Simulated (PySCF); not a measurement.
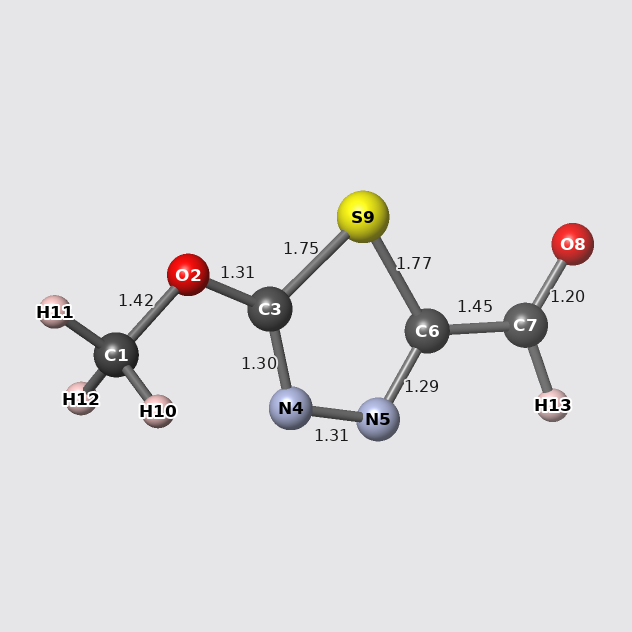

The numbers beside the sticks are distances in Å. Sticks don't show bond order. The computed structure is the end point of a GFN2-xTB optimisation. No frequency run is at hand to confirm it as a minimum.

> Which of the marked bonds are single, double, triple or aromatic?

C1–O2 single; O2–C3 single; C3–N4 aromatic; C3–S9 aromatic; N4–N5 aromatic; N5–C6 aromatic; C6–C7 single; C6–S9 aromatic; C7–O8 double.

> Give the structure as SMILES.

COc1nnc(C=O)s1

Timing: the B3LYP/pcJ-1 indirect spin-spin coupling run behind this (13 atoms in its input) took 36 s of wall time on one thread (processor not recorded).
